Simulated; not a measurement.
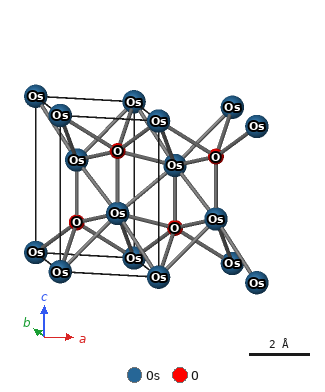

Solid Os3O2 (built on the A-type sesquioxide_164 type) (coarse preliminary run), before the relaxation. The picture is a ball-and-stick view of the cell of the calculation, repeated 2 × 1 × 1 with one cell outlined, seen slightly off an axis.

Case: anti-A-type sesquioxide type (P-3m1, No. 164).

Method: DFT PBE, scalar-relativistic, plane waves, PAW.

Input file:
```yaml
crystal:
  lattice:
    - [3.4181271082, 0.0, 0.0]
    - [-1.7090635541, 2.9601849091, 0.0]
    - [0.0, 0.0, 5.3180505516]
  atoms:
    - { symbol: Os, position: [0.0, 0.0, 0.0] }
    - { symbol: Os, position: [0.3333333333, 0.6666666667, 0.645] }
    - { symbol: Os, position: [0.6666666667, 0.3333333333, 0.355] }
    - { symbol: O, position: [0.3333333333, 0.6666666667, 0.245] }
    - { symbol: O, position: [0.6666666667, 0.3333333333, 0.755] }
basis:
  ecutwfc: 420
kpoints:
  mp_grid: { grid: [6, 6, 4] }
hamiltonian:
  xc: pbe
scf:
  occupations: { method: gaussian, width: 0.1 }
  lower_state_search: "off"
output:
  forces: true
  stress: true
  eigenvalues: true
relax:
  adjacent_minimum: "off"
  f_tol: 0.04
  max_steps: 70
  cell: { stress_tol: 0.4 }
```

Run as
```bash
dft run input.yaml --threads 1 --pin off --max-ram 2560MiB --backend cpu --events-out ev --progress --plain --runs-dir out
```

Predict the outcome.

Answer. The largest moves relative to the cell, 2.97 Å, are those of O4 and O5. O4 goes along +c. Largest moves by element: O 2.97 Å, Os 1.70 Å. The volume changes by +96.7 %, with a = b 3.418 → 4.060 Å (+18.8 %), c 5.318 → 7.412 Å (+39.4 %). Some distances before and after: Os2–Os3 2.505 → 6.017 Å, Os1–O4 2.365 → 5.331 Å, Os2–O5 2.058 → 4.509 Å, Os2–O4 2.127 → 1.690 Å. Near contacts open: Os2–O5 (2.06 → 4.51 Å), Os2–Os3 (2.50 → 6.02 Å), Os3–O4 (2.06 → 4.51 Å). Bond angles that change, for instance: Os2–Os1–Os3 102.5° → 72.9°, Os2–Os1–Os2 77.5° → 107.1°, Os1–Os3–O5 133.7° → 111.7°. The space group stays P-3m1 (No. 164). After 29 accepted moves (35 points after the start) the energy has fallen by 1788 meV per atom. The largest force component goes from 2.2 to 0.032 eV/Å. The pressure goes from 59.40 to −0.20 GPa. The line search rejected the trial steps at points 11, 14, 21 of the run, counted from 0. The SCF was repeated 3 times at an unchanged geometry on a basis and grid sized afresh for the cell, which shifted the energy by 160 meV per atom at most.

The structure at the end:

```xyz
5
Lattice="4.0604 0.0000 0.0000 -2.0302 3.5164 0.0000 0.0000 0.0000 7.4124" Properties=species:S:1:pos:R:3 pbc="T T T"
Os   -2.0302    3.5164    7.4124
Os    0.0000    2.3443    6.4771
Os    2.0302    1.1721    0.9352
O     0.0000    2.3443    4.7875
O     2.0302    1.1721    2.6249
```

After the run, drawn alike:

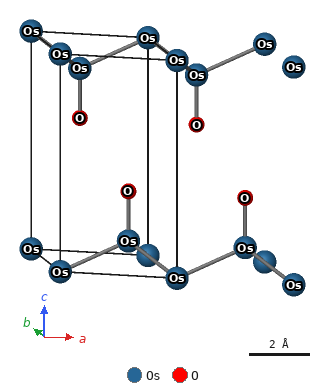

Cost: the PBE cell relaxation behind this (5 atoms in its input) took 2 min of wall time on one thread of Arm Neoverse V1, with a peak memory of 0.39 GiB. The host was shared with other jobs. The program was a development build.
